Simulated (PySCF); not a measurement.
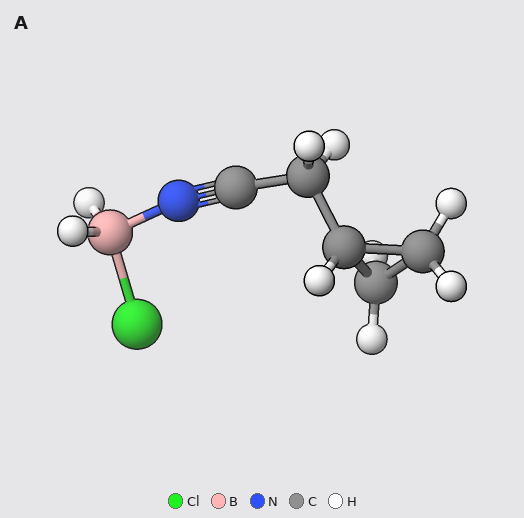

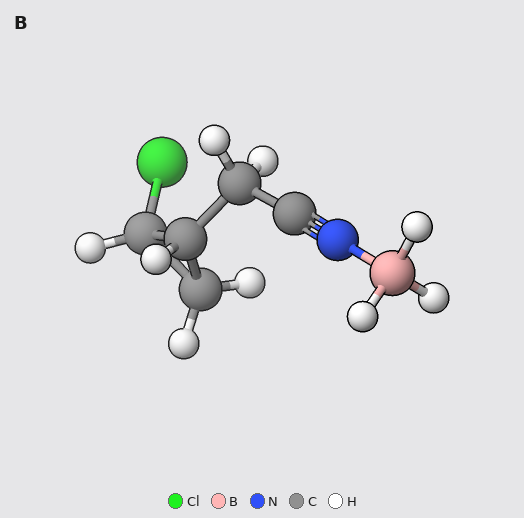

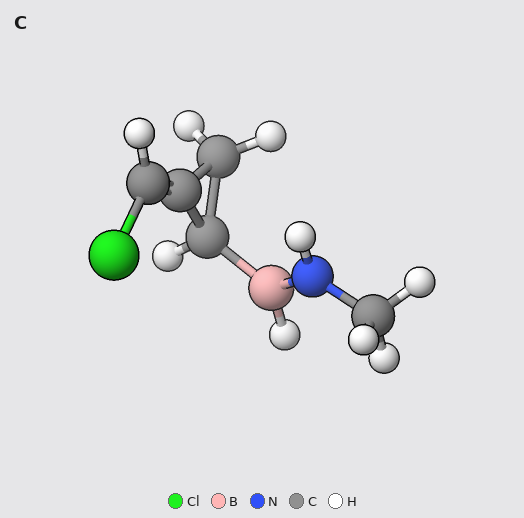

3 stationary structures of one formula. Geometries: GFN2-xTB. Electronic energies: PBE0/def2-SVPD (PySCF 2.14.0), without zero-point energy. No frequency run is at hand to confirm each as a minimum. Each is one conformer, not always the lowest.

Question: Are they conformers, stereoisomers or constitutional isomers?

Answer: They are constitutional isomers of C5H9BClN: A `Cl[BH2-][N+]#CCC1CC1`, B `[BH3-][N+]#CC[C@@H]1C[C@@H]1Cl`, C `CNB[C@@H]1C/C1=C/Cl`.

Question: Which structure is the most stable?

Answer: A is lowest; C lies 5.6 kcal/mol above it, B lies 33.4 kcal/mol above it.

The geometry is semi-empirical. Around B such bond lengths and angles can be off by a tenth of an ångström or more and by several degrees, and values that hang on the shape move with them.

Run times: 3 timed runs behind this (TDDFT PBE0/def2-SVPD; inputs of 17 atoms) needed 45 to 58 s of wall time each, on one thread of Arm Neoverse V1. The hosts were shared with other jobs, which can slow a run.
